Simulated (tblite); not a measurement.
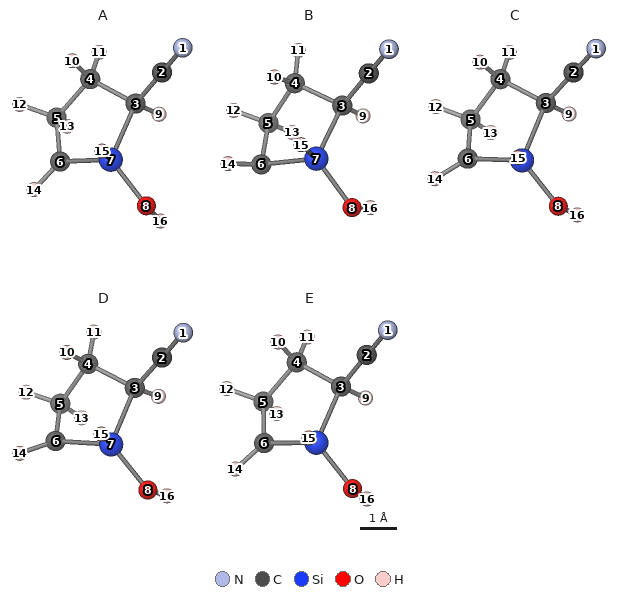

5 geometries from one relaxation of C5H8NOSi (multiplicity 2), in shuffled order. Style: ball-and-stick. Shown at a tilt.

Theory: tblite, GFN2-xTB geometry optimisation, gas phase. 

### Put them in the order of the run, from the start to the converged end.

B, D, C, E, A. They are steps 0, 9, 20, 32, 86, at +21.2 kcal/mol, +6.26 kcal/mol, +2.22 kcal/mol, +0.49 kcal/mol relative to the last. The energy falls by 21.2 kcal/mol in 86 geometry steps. The largest move after the best rigid fit is that of H14, 1.08 Å. By element the largest moves are H 1.08 Å, C 0.24 Å, O 0.21 Å, Si 0.09 Å, N 0.04 Å. Some distances before and after: C3–Si7 1.860 → 1.935 Å, Si7–O8 1.687 → 1.625 Å, C6–Si7 1.892 → 1.850 Å, C2–C3 1.464 → 1.424 Å. Bond angles that change, for instance: Si7–C6–H14 113.4° → 128.7°, Si7–O8–H16 109.3° → 123.7°, O8–Si7–H15 113.6° → 100.3°. Among other motions, torsion angles change about Si7–O8 by about 25°. Cost: 0.5 s on 1 thread of Arm Neoverse V2 (shared host).
